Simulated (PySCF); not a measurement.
```xyz
8
charge 0, multiplicity 1
C    -0.9351   -0.0473   -0.0482
Si    0.9254   -0.0632   -0.0267
F     1.4723    1.4360    0.3024
H    -1.3401    0.2500    0.9312
H    -1.3168    0.6518   -0.8078
H    -1.3189   -1.0526   -0.2855
H     1.4788   -0.4615   -1.3531
H     1.4470   -0.9712    1.0354
```

Describe the molecule in this file.

The molecule is CH₅FSi. As SMILES it reads `C[SiH2]F`. It has no ring. Among its groups: Si–H bond. Coordination: 1 C tetrahedral; 1 Si tetrahedral.

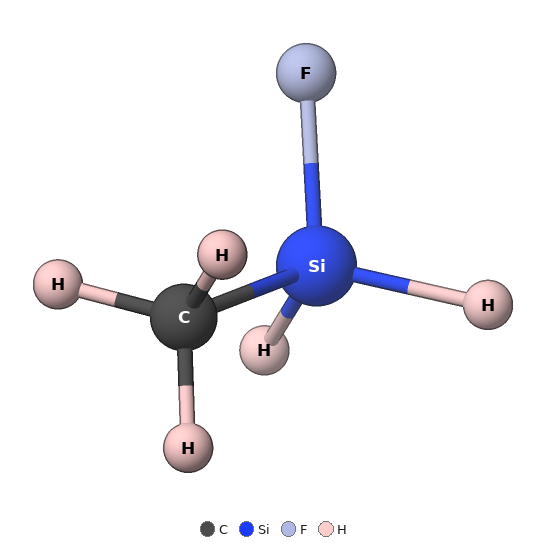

Simulated data, not a measurement (program: PySCF).

Run time: the TDDFT CAM-B3LYP/def2-SVPD run behind this (8 atoms in its input) took 5 s of wall time on one thread (processor not recorded).
